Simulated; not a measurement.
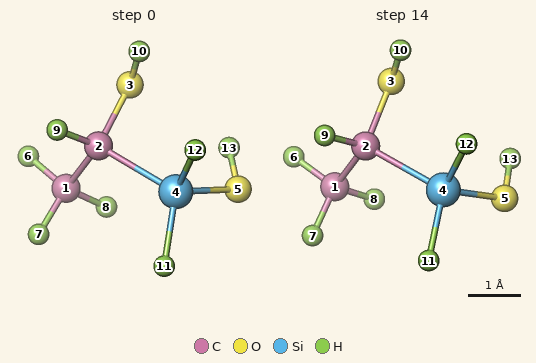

The structure of C2H8O2Si before (left) and after (right) a relaxation, at one scale.

Style: ball-and-stick. Shown at a tilt.

The start comes from PBE-D4/def2-SVP.

The calculation used RKS PBE0-D4/def2-TZVP. (force threshold 0.005 eV/Å; at most 150 steps)

**Describe what moved and what it gained.**

After 13 accepted moves (14 points after the start) the energy has fallen by 2.07 kcal/mol. The largest force component goes from 0.95 to 0.0041 eV/Å. The line search rejected the trial step at point 3 of the run, counted from 0. The largest move after the best rigid fit is that of H13, 0.33 Å. Largest moves by element: H 0.33 Å, O 0.18 Å, Si 0.05 Å, C 0.04 Å. Some distances before and after: Si4–O5 1.686 → 1.647 Å, C2–Si4 1.920 → 1.892 Å, Si4–H12 1.514 → 1.495 Å, Si4–H11 1.502 → 1.485 Å. Among the angles between lasting bonds that change: Si4–O5–H13 106.6° → 114.3°, C2–Si4–O5 103.4° → 108.6°, O3–C2–Si4 103.3° → 105.8°. Cost: 52 s on 4 threads of Arm Neoverse V1 (shared host).
